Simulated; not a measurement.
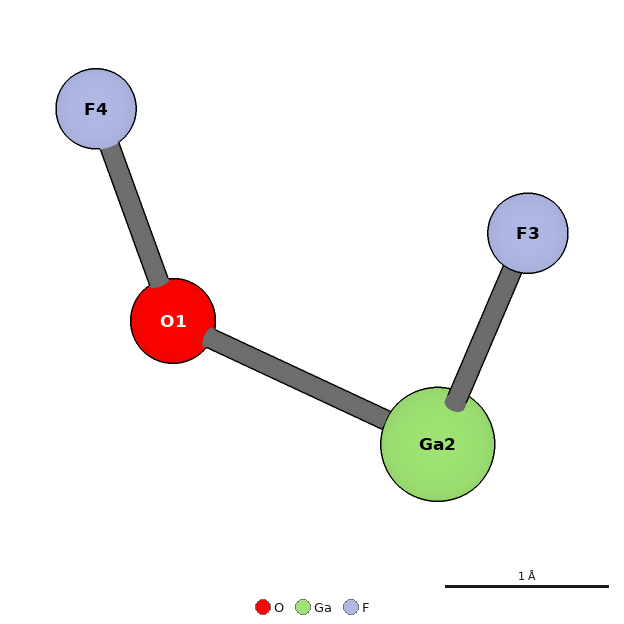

Atoms carry their numbers in the input. State: charge −1, singlet. The geometry was computed by an optimisation with PBE0-D4/def2-TZVPD. No frequency run is at hand to confirm it as a minimum.

Give these bond angles: Ga2–O1–F4, O1–Ga2–F3.

```
    angle  degrees
Ga2–O1–F4    120.5
O1–Ga2–F3    102.9
```

Cost: the PBE0-D4/def2-TZVPD run behind this (4 atoms in its input) took 60 s of wall time on 2 threads of Arm Neoverse V2. The host was shared, and the program was a development build.
